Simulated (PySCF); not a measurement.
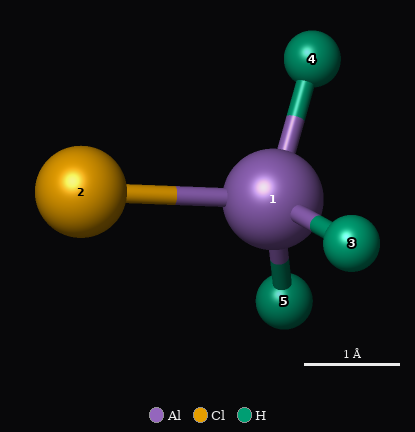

Fig. 1: The structure as given in the input (ball-and-stick view, seen at a tilt; atoms are numbered from 1 in the order of the input). Sticks mark near contacts. Bond lengths as drawn: Al–Cl 2.10 Å and Al–H 1.61 Å.

## Polarizability calculation, with input and output: AlH3Cl (charge −1)

- system: AlH3Cl, charge −1, SMILES [AlH3-][Cl]
- method: HF/def2-TZVP, RHF (PySCF 2.14.0)

The geometry comes from this level: GFN2-xTB.

Input (job.py)
```python
import numpy
from pyscf import gto, scf
from pyscf.prop.polarizability import rhf

system = gto.Mole()
system.atom = '''
Al     0.206283    -0.000831    -0.155902
Cl    -2.953113    -0.003987     2.237908
H      0.427248     2.793941    -1.330726
H     -0.302715    -2.090812    -2.302253
H      2.622297    -0.698329     1.550955
'''
system.unit = 'bohr'
system.max_memory = 40
system.basis = 'def2-tzvp'
system.charge = -1
system.verbose = 3
system.build()

mf = scf.RHF(system)
mf.max_cycle = 60
mf.conv_tol = 1e-08
mf.direct_scf_tol = 1e-13
mf.kernel()

e_tot = mf.e_tot
print('Final energy', e_tot)
pol = rhf.Polarizability(mf)
alpha = pol.polarizability()
print('isotropic polarizability %.4f bohr^3' % (numpy.trace(alpha) / 3))
alpha_w = pol.polarizability_with_freq(freq=0.0774)
beta = pol.hyper_polarizability()
```

Command:
```bash
OMP_NUM_THREADS=1 python job.py
```

What the program printed
```
converged SCF energy = -703.275541445116
Final energy -703.2755414451165
isotropic polarizability 43.6126 bohr^3
```

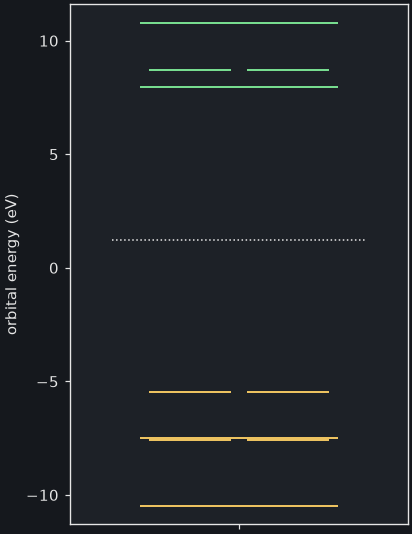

Fig. 2: Orbital energies near the frontier; the dotted line parts filled from empty levels, and levels within 0.02 eV of each other stand side by side. Highest filled −5.48 eV, lowest empty 7.96 eV, 13.44 eV apart.

Summary

```csv
quantity,value
outcome,converged
total energy,−703.275541 hartree
basis functions,92
HOMO,−5.48 eV
LUMO,7.96 eV
hardware,"1 thread of Arm Neoverse V2, 24 GiB of memory available, shared host"
wall time,2.6 min
peak memory,0.12 GiB
```
